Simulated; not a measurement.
## CH5O: molecular dynamics (part 3 of 3)

Continued. System: CH5O, multiplicity 2. Method: UKS PBE0/def2-SVP. It belongs to a series of runs on one base structure; here: dynamics from the highest image of the converged band.

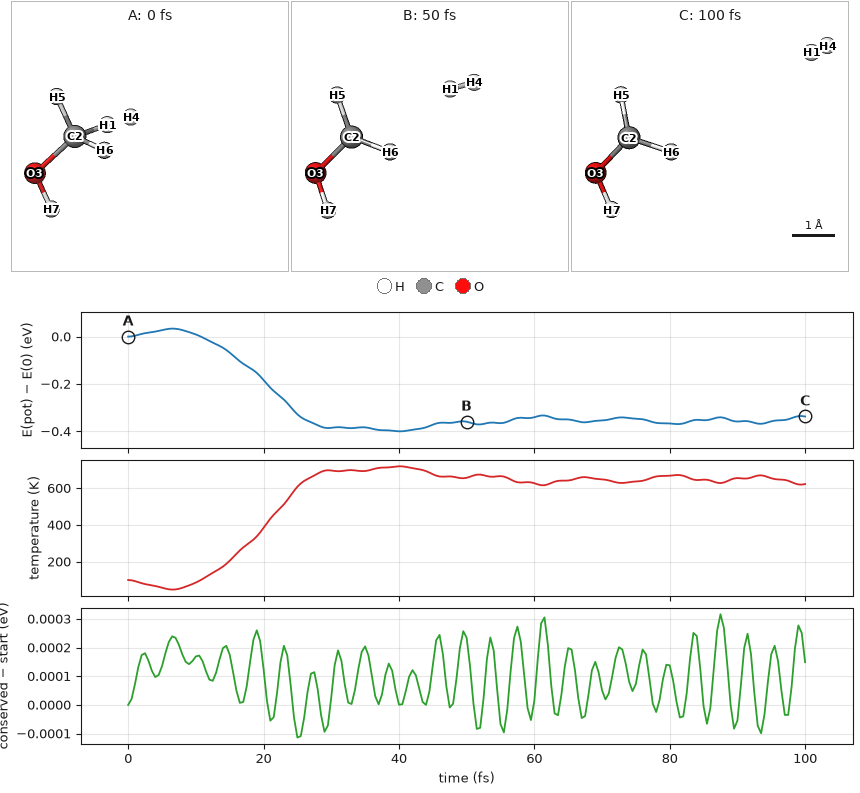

Fig. 1: Frames of the molecular dynamics (ball-and-stick, seen at a tilt) above the curves, on which the letters mark them. The trajectory kept here has 201 frames over 100 fs. The temperature starts at 100 K, ranges from 48 to 719 K and averages 647 K over the second half. The potential energy ends 0.337 eV below its first value. The conserved quantity stays within 0.00043 eV. After an unweighted best fit of the last frame on the first, the root-mean-square displacement is 2.39 Å, and H1 has moved furthest (3.88 Å).

```
Total energy: -3156.62748218 eV, -116.0039203310 hartree
Atom 0 at    -5.387767    -1.448656    -2.741356 Å, force     0.327433     0.041336     0.253162 eV/Å
Atom 1 at     0.688630    -0.178422     0.600217 Å, force    -0.688332    -0.542718     0.375595 eV/Å
Atom 2 at     1.299685     0.724085    -0.159543 Å, force     0.557998     1.294907    -0.751735 eV/Å
Atom 3 at    -5.977303    -1.523812    -3.198000 Å, force    -0.327388    -0.041388    -0.253203 eV/Å
Atom 4 at     0.702526    -1.187210     0.165490 Å, force    -0.006812     0.077133     0.242425 eV/Å
Atom 5 at    -0.191219     0.175502     1.149332 Å, force    -0.088336    -0.296662     0.147543 eV/Å
Atom 6 at     1.004503     1.622845     0.065771 Å, force     0.225437    -0.532609    -0.013786 eV/Å
Dipole moment:    -0.232334     0.256855     0.067620 e Å
```

**Trajectory as extended XYZ (Å, eV, eV/Å), 14 of the 201 frames kept, from step=0 to step=200**
```
7
Properties=species:S:1:pos:R:3:forces:R:3 step=0 time_fs=0.0 energy=-3156.29011 temperature=100.0
H    -0.8694   -0.3302   -0.4803    0.0075   0.0014  -0.0009
C     0.2145   -0.2418    0.2922   -0.0062  -0.0024   0.0084
O     1.1191    0.6485   -0.2104    0.0051   0.0027  -0.0047
H    -1.6579   -0.3650   -1.0639   -0.0049   0.0000  -0.0016
H     0.6176   -1.2624    0.2572    0.0007  -0.0003  -0.0017
H    -0.2161    0.0071    1.2782    0.0000   0.0001   0.0004
H     0.7923    1.5438   -0.0729   -0.0022  -0.0013   0.0001
7
Properties=species:S:1:pos:R:3:forces:R:3 step=15 time_fs=7.5 energy=-3156.25909 temperature=52.3
H    -0.9599   -0.2946   -0.4795   -0.1001  -0.2594  -0.2996
C     0.2071   -0.2468    0.2906    0.7643   0.6965  -0.5071
O     1.1386    0.6577   -0.2060   -0.8734  -0.3460   0.3970
H    -1.7051   -0.4703   -1.0116    0.0300   0.1388   0.0697
H     0.5824   -1.2747    0.2187    0.0254   0.0455  -0.0153
H    -0.2585   -0.0119    1.2518    0.0233   0.1435   0.3316
H     0.7861    1.5585   -0.1121    0.1304  -0.4188   0.0237
7
Properties=species:S:1:pos:R:3:forces:R:3 step=31 time_fs=15.5 energy=-3156.37010 temperature=224.0
H    -1.1005   -0.3716   -0.6122   -0.1511  -0.0207  -0.0536
C     0.2306   -0.2231    0.2833    0.3586  -0.3900   0.8260
O     1.1373    0.6469   -0.1915    0.0416   0.8648  -0.3068
H    -1.8071   -0.5289   -0.9691   -0.4881  -0.0459  -0.3381
H     0.5578   -1.2639    0.1696    0.0113   0.0381   0.0055
H    -0.2438    0.0099    1.2555   -0.0366   0.0154  -0.1685
H     0.7802    1.5505   -0.1204    0.2643  -0.4618   0.0355
7
Properties=species:S:1:pos:R:3:forces:R:3 step=46 time_fs=23.0 energy=-3156.55591 temperature=511.6
H    -1.3701   -0.4792   -0.8024    0.3488   0.0811   0.1659
C     0.2693   -0.2149    0.3053   -0.5947  -0.6411   0.9008
O     1.1423    0.6476   -0.1884    0.7164   1.4248  -0.6068
H    -2.0730   -0.5863   -1.0627   -0.7368  -0.1242  -0.3690
H     0.5458   -1.2556    0.1291    0.0045  -0.1012   0.1059
H    -0.2668    0.0516    1.2356    0.0434  -0.1536  -0.2197
H     0.8106    1.5571   -0.0861    0.2184  -0.4858   0.0229
7
Properties=species:S:1:pos:R:3:forces:R:3 step=62 time_fs=31.0 energy=-3156.67251 temperature=692.0
H    -1.7621   -0.5943   -1.0217    0.5567   0.0730   0.2140
C     0.2982   -0.2325    0.3551    0.6640   0.7603  -0.6013
O     1.1709    0.6730   -0.2037   -0.7733  -0.2655   0.5278
H    -2.4669   -0.6689   -1.2580   -0.6417  -0.0820  -0.2489
H     0.5357   -1.2724    0.1451    0.0940  -0.0820   0.0288
H    -0.3263    0.0555    1.1998   -0.0314   0.0721   0.1279
H     0.8663    1.5743   -0.0028    0.1318  -0.4759  -0.0484
7
Properties=species:S:1:pos:R:3:forces:R:3 step=77 time_fs=38.5 energy=-3156.68609 temperature=712.9
H    -2.1613   -0.6970   -1.2220    0.6198   0.0622   0.2381
C     0.3456   -0.2255    0.3846    0.3782   0.1276  -0.5100
O     1.1814    0.6800   -0.2065   -0.4958  -0.3778   0.4724
H    -2.8608   -0.7568   -1.4705   -0.6161  -0.0603  -0.2279
H     0.5631   -1.2773    0.1893    0.0983   0.1272  -0.0409
H    -0.3493    0.0707    1.1653   -0.0566   0.1761   0.1596
H     0.9236    1.5598    0.0933    0.0724  -0.0550  -0.0912
7
Properties=species:S:1:pos:R:3:forces:R:3 step=92 time_fs=46.0 energy=-3156.65399 temperature=663.4
H    -2.5631   -0.7948   -1.4133    0.6248   0.0556   0.2564
C     0.4000   -0.2096    0.4016   -0.9288  -0.8180   0.6370
O     1.1800    0.6761   -0.1974    0.9427   0.5514  -0.6902
H    -3.2524   -0.8487   -1.6875   -0.6057  -0.0513  -0.2426
H     0.6403   -1.2591    0.2161   -0.0913   0.1019   0.0634
H    -0.3391    0.1286    1.1393    0.1199  -0.2315  -0.0736
H     1.0037    1.5459    0.1543   -0.0616   0.3917   0.0496
7
Properties=species:S:1:pos:R:3:forces:R:3 step=108 time_fs=54.0 energy=-3156.65324 temperature=662.2
H    -2.9875   -0.8948   -1.6109    0.5866   0.0504   0.2659
C     0.4286   -0.2178    0.4374   -0.0017   0.4602   0.0103
O     1.2027    0.6949   -0.2023    0.0737  -0.6888  -0.1080
H    -3.6635   -0.9485   -1.9174   -0.5710  -0.0469  -0.2572
H     0.6949   -1.2564    0.2599   -0.0616  -0.0802  -0.0081
H    -0.3384    0.1115    1.1501    0.1638  -0.1428  -0.1062
H     1.0830    1.5598    0.1785   -0.1898   0.4480   0.2033
7
Properties=species:S:1:pos:R:3:forces:R:3 step=123 time_fs=61.5 energy=-3156.62319 temperature=615.8
H    -3.3820   -0.9862   -1.7945    0.5809   0.0512   0.2919
C     0.4577   -0.2166    0.4682    0.6690   0.5784  -0.5581
O     1.2268    0.7086   -0.2051   -0.5781  -1.2848   0.4612
H    -4.0435   -1.0425   -2.1297   -0.5724  -0.0492  -0.2878
H     0.7100   -1.2566    0.2978    0.1141  -0.1468  -0.1786
H    -0.3229    0.0596    1.1715   -0.0596   0.3263   0.0809
H     1.0985    1.5644    0.1926   -0.1539   0.5250   0.1905
7
Properties=species:S:1:pos:R:3:forces:R:3 step=138 time_fs=69.0 energy=-3156.64610 temperature=651.0
H    -3.7742   -1.0764   -1.9781    0.5730   0.0536   0.3180
C     0.5071   -0.1990    0.4830   -0.1117  -0.6126   0.1750
O     1.2341    0.7025   -0.1894    0.3717   0.1450  -0.3246
H    -4.4210   -1.1366   -2.3395   -0.5694  -0.0528  -0.3165
H     0.7458   -1.2449    0.2734   -0.1197   0.1329   0.0299
H    -0.2715    0.1161    1.1746   -0.0947  -0.0127   0.0854
H     1.0745    1.5689    0.1819   -0.0492   0.3466   0.0328
7
Properties=species:S:1:pos:R:3:forces:R:3 step=154 time_fs=77.0 energy=-3156.64666 temperature=651.8
H    -4.1902   -1.1722   -2.1738    0.4696   0.0477   0.2867
C     0.5516   -0.1966    0.5106   -0.3359  -0.3624   0.4359
O     1.2523    0.7090   -0.1793    0.5287   0.3051  -0.5494
H    -4.8237   -1.2369   -2.5625   -0.4686  -0.0475  -0.2864
H     0.7391   -1.2424    0.2412   -0.1542   0.2501   0.1079
H    -0.2331    0.1514    1.1915    0.0166  -0.2971  -0.0558
H     1.0434    1.5938    0.1261   -0.0563   0.1041   0.0611
7
Properties=species:S:1:pos:R:3:forces:R:3 step=169 time_fs=84.5 energy=-3156.64201 temperature=644.7
H    -4.5813   -1.2622   -2.3587    0.4721   0.0519   0.3128
C     0.5832   -0.2016    0.5518    0.3725   0.5819  -0.2584
O     1.2831    0.7268   -0.1836   -0.7304  -0.4065   0.5919
H    -5.1994   -1.3306   -2.7698   -0.4718  -0.0519  -0.3129
H     0.6852   -1.2331    0.2273    0.1401  -0.0757  -0.1514
H    -0.2369    0.0815    1.2210    0.1081   0.2094  -0.1527
H     1.0015    1.6152    0.0804    0.1094  -0.3090  -0.0294
7
Properties=species:S:1:pos:R:3:forces:R:3 step=185 time_fs=92.5 energy=-3156.65414 temperature=663.3
H    -4.9964   -1.3582   -2.5552    0.3172   0.0375   0.2279
C     0.6348   -0.1905    0.5815    0.2327   0.2766  -0.2166
O     1.2963    0.7266   -0.1731   -0.4510   0.3360   0.2633
H    -5.6021   -1.4306   -2.9918   -0.3171  -0.0375  -0.2280
H     0.6834   -1.1931    0.1740    0.0465  -0.3375  -0.0125
H    -0.2156    0.1092    1.1960   -0.0791   0.1203   0.0178
H     0.9763    1.6147    0.0562    0.2508  -0.3954  -0.0520
7
Properties=species:S:1:pos:R:3:forces:R:3 step=200 time_fs=100.0 energy=-3156.62745 temperature=622.2
H    -5.3878   -1.4487   -2.7414    0.3274   0.0413   0.2532
C     0.6886   -0.1784    0.6002   -0.6883  -0.5427   0.3756
O     1.2997    0.7241   -0.1595    0.5580   1.2949  -0.7517
H    -5.9773   -1.5238   -3.1980   -0.3274  -0.0414  -0.2532
H     0.7025   -1.1872    0.1655   -0.0068   0.0771   0.2424
H    -0.1912    0.1755    1.1493   -0.0883  -0.2967   0.1475
H     1.0045    1.6228    0.0658    0.2254  -0.5326  -0.0138
```

This output came from the following input.

**The input**
```yaml
crystal:
  periodic: [false, false, false]
  atoms:
    - { symbol: H, position_ang: [-0.869422, -0.330221, -0.480319] }
    - { symbol: C, position_ang: [0.21448, -0.241771, 0.292199] }
    - { symbol: O, position_ang: [1.119126, 0.648495, -0.210381] }
    - { symbol: H, position_ang: [-1.657927, -0.365003, -1.063866] }
    - { symbol: H, position_ang: [0.617588, -1.262423, 0.257213] }
    - { symbol: H, position_ang: [-0.216124, 0.007135, 1.278239] }
    - { symbol: H, position_ang: [0.792279, 1.543788, -0.072886] }
magnetization:
  spin_polarized: true
  initial_magnetization: 1
basis:
  gaussian: { orbitals: def2-SVP }
hamiltonian:
  xc: pbe0
md:
  timestep: 0.5
  n_steps: 200
  ensemble: nve
  temperature: 100.0
  initial_velocities: maxwell_boltzmann
  seed: 8447
```

Run as:
```bash
dft run input.yaml --threads 1 --pin off --max-ram 2048MiB --backend cpu --events-out ev --progress --plain --runs-dir out
```

**Summary**

- outcome: finished
- mean temperature over the second half: 647 K
- trajectory: 200 steps, 100 fs
- ensemble: nve
- temperature in the input: 100.0 K
- time step: 0.5 fs
- potential energy (last step): −3156.6275 eV
- mean-field energy (last step): −3156.6275 eV
- ⟨S²⟩ (last step): 0.753
- largest force (length of the vector) (last step): 1.598 eV/Å
- hardware: 1 thread of Arm Neoverse V2, 24 GiB of memory available, shared host
- wall time: 4.6 min
- peak memory: 0.11 GiB

**Notes**

So short a trajectory is not equilibrated.
